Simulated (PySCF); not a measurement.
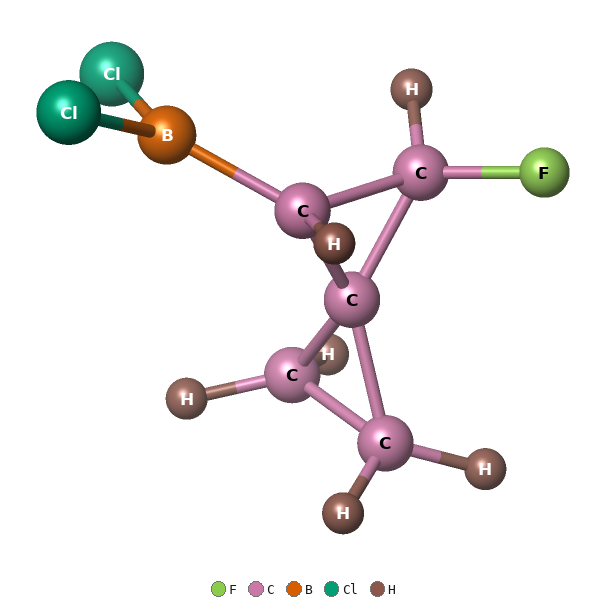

Computed geometry: GFN2-xTB optimisation. No frequency run is at hand to confirm it as a minimum. Properties computed with CAM-B3LYP/def2-SVPD, gas phase (PySCF 2.14.0). Excitations: vertical, linear response.

What does the calculation give?

The species is C5H6BCl2F (`F[C@@H]1[C@@H](B(Cl)Cl)C12CC2`).
- dipole moment: 1.64 D
- HOMO energy (Kohn–Sham orbital): −9.58 eV
- LUMO energy (Kohn–Sham orbital): −0.26 eV
- HOMO–LUMO gap: 9.32 eV
- mean static polarisability: 94.8 bohr³
- lowest vertical singlet excitation: 5.95 eV
- its oscillator strength: 0.008
- brightest of the 8 lowest singlets: 6.51 eV
- its oscillator strength: 0.23

The geometry is semi-empirical. Around B such bond lengths and angles can be off by a tenth of an ångström or more and by several degrees, and values that hang on the shape move with them.

Time and hardware: the TDDFT CAM-B3LYP/def2-SVPD run behind this (15 atoms in its input) took 62 s on one thread (processor not recorded).
